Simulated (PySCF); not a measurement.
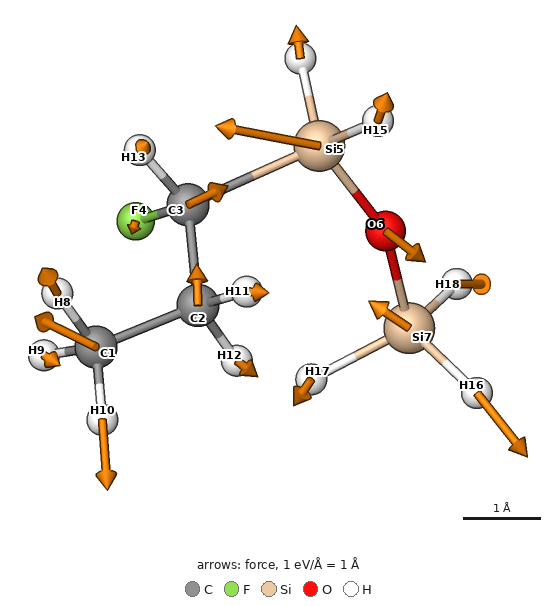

Starting geometry of C3H11FOSi2 with the computed forces as orange arrows. A ball-and-stick model, seen from a free direction.

The start comes from GFN2-xTB. Its atoms were then displaced at random by about 0.01 Å.

Level of theory: PBE0-D3(BJ)/def2-SVP geometry optimisation, gas phase in PySCF. 

Question: What follows when this structure is relaxed?

Answer: It isn't relaxed: the largest force vector, on a Si atom, is 1.58 eV/Å. The final displacements have little in common with the starting forces (cosine between the two patterns −0.10). The largest move after the best rigid fit is that of an H atom, 1.45 Å. By element the largest moves are H 1.45 Å, F 0.53 Å, O 0.37 Å, Si 0.28 Å, C 0.22 Å. Near-neighbour distances that change, for instance: O–Si 1.604 → 1.658 Å, H–Si 1.443 → 1.490 Å, C–Si 1.936 → 1.902 Å, O–Si 1.633 → 1.665 Å. Among the angles between lasting bonds that change: Si–O–Si 158.2° → 139.0°, O–Si–H 105.5° → 110.7°, H–Si–H 115.0° → 110.2°. Among other motions, groups turn about O–Si by about 65°. After 28 geometry steps the energy has fallen by 6.83 kcal/mol.

Timing: the PBE0-D3(BJ)/def2-SVP geometry optimisation behind this (18 atoms in its input) took 10 min of wall time on one thread of Arm Neoverse N1, with a peak memory of 0.66 GiB. The host was shared, so the time is rough.
